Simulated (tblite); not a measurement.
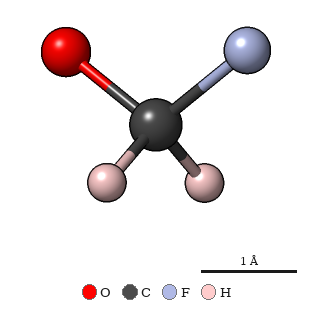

This is the input geometry for a relaxation of CH2FO (multiplicity 2). A ball-and-stick model, seen at a tilt.

The calculation used tblite, GFN2-xTB geometry optimisation, gas phase.

```xyz
5

O    -1.1268    0.7163   -0.0439
C    -0.0060   -0.0653   -0.0096
F     1.1561    0.7030    0.0299
H    -0.0499   -0.6755    0.9175
H     0.0353   -0.6757   -0.9112
```

**Where does the relaxation end?**

The largest move after the best rigid fit is that of C2, 0.098 Å. By element the largest moves are C 0.098 Å, H 0.059 Å, F 0.023 Å, O 0.021 Å. Some distances before and after: O1–C2 1.367 → 1.253 Å, C2–H5 1.090 → 1.128 Å, C2–H4 1.111 → 1.128 Å. Bond angles that change, for instance: H4–C2–H5 112.6° → 101.7°, O1–C2–H4 107.6° → 114.8°, O1–C2–H5 109.3° → 114.8°. Over 10 geometry steps the energy falls by 0.272 eV. The run took 0.02 s on 1 thread of Arm Neoverse V1, on a shared host.

History of the run:

| step | E − E(0), eV |
| --- | --- |
| 0 | 0.0000 |
| 1 | -0.2330 |
| 2 | -0.2448 |
| 3 | -0.2621 |
| 4 | -0.2694 |
| 5 | -0.2702 |
| 6 | -0.2708 |
| 7 | -0.2712 |
| 8 | -0.2715 |
| 9 | -0.2715 |
| 10 | -0.2716 |

The structure at the end:

```xyz
5

O    -1.1072    0.7126   -0.0485
C    -0.0720    0.0071   -0.0063
F     1.1504    0.6818    0.0372
H    -0.0145   -0.6955    0.8744
H     0.0519   -0.7032   -0.8741
```

The end point in the same view:

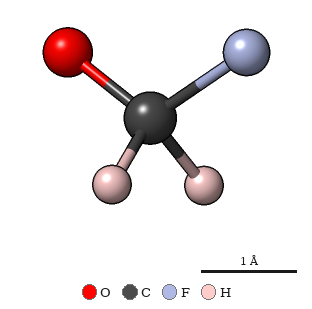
